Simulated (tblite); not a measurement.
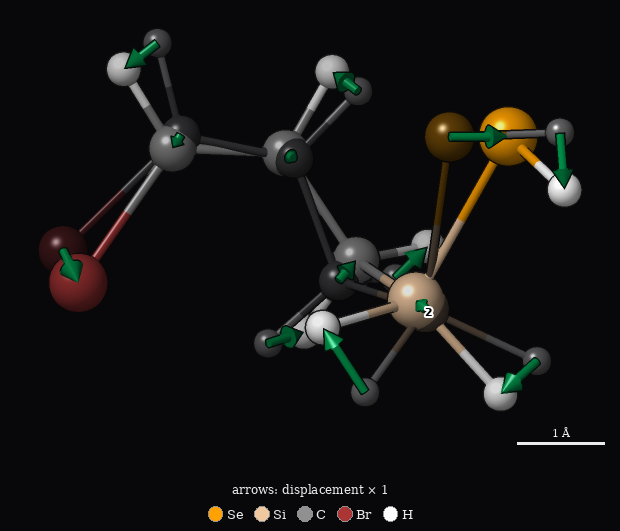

This is a relaxation of C3H7BrSeSi. The starting structure is drawn faded, the final one solid; green arrows show the displacements, at their true length. The two geometries are superimposed by the best rigid fit.

A ball-and-stick model, seen at a tilt.

Level of theory: tblite 0.8.0, GFN2-xTB geometry optimisation, gas phase. 

Question: What happened in the run?

Answer: After 133 geometry steps the energy has fallen by 11.4 kcal/mol. The largest move after the best rigid fit is that of an H atom, 0.91 Å. By element the largest moves are H 0.91 Å, Se 0.73 Å, Br 0.54 Å, C 0.34 Å, Si 0.17 Å. Among the contacts that change: H–Se 1.526 → 1.430 Å, C–Si 1.844 → 1.913 Å, C–C 1.510 → 1.481 Å, C–H 1.118 → 1.090 Å. Bond angles that change, for instance: Si–Se–H 113.3° → 95.9°, C–C–H 115.8° → 124.3°, Br–C–H 120.5° → 112.8°. Among other motions, groups turn about C–Si by about 40°, C–C by about 25°. Cost: 0.95 s on 1 thread of Arm Neoverse V1 (shared host).
